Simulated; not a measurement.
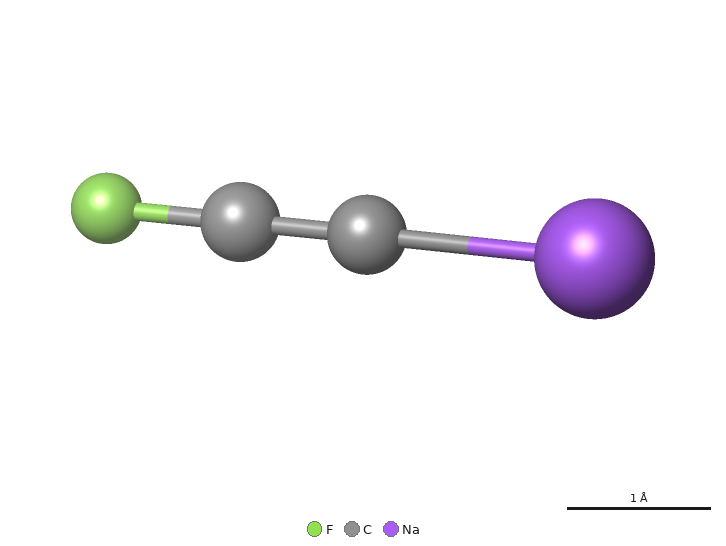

Starting geometry of the run.

Input file:

```yaml
crystal:
  periodic: [false, false, false]
  atoms:
    - {symbol: F, position_ang: [1.449926, -0.143969, 0.922321]}
    - {symbol: C, position_ang: [0.570853, -0.055542, 0.362931]}
    - {symbol: C, position_ang: [-0.260475, 0.028257, -0.166446]}
    - {symbol: Na, position_ang: [-1.760304, 0.171255, -1.118806]}
basis:
  gaussian: {orbitals: def2-SVP}
hamiltonian: {xc: pbe, dispersion: d4}
relax: {f_tol: 0.03, max_steps: 250}
```

Command:

```sh
dft run in.yaml --threads 2 --pin off --events-out ev --progress --plain --max-ram 4352MiB
```

Result (its end):

```
mean field -9190.49160850 eV, -337.7443370736 hartree, gradient 9.4e-6 eV, S^2 0.000000; 1 other end points of the search recorded, 0 dependent functions left out
the calculation of the forces begins
reference -9190.49164438 eV, -337.7443383919 hartree; 16, 16 occupied and 41, 41 virtual orbitals, 639 factors
Total energy: -9190.54746853 eV, -337.7463898917 hartree
Atom 0 at     1.808914    -0.178649     1.150450 Å, force    -0.002941     0.000497    -0.001780 eV/Å
Atom 1 at     0.712666    -0.069737     0.453115 Å, force    -0.000556     0.000387    -0.000749 eV/Å
Atom 2 at    -0.334246     0.034727    -0.213107 Å, force     0.002524    -0.001213     0.002027 eV/Å
Atom 3 at    -2.187334     0.213661    -1.390459 Å, force     0.000974     0.000329     0.000501 eV/Å
Dipole moment:    -1.342579     0.129509    -0.852978 e Å
```

The run behind this (4 atoms in its input) needed 6 s (wall time) on 2 threads of Arm Neoverse V1. The host was shared, and the program was a development build.
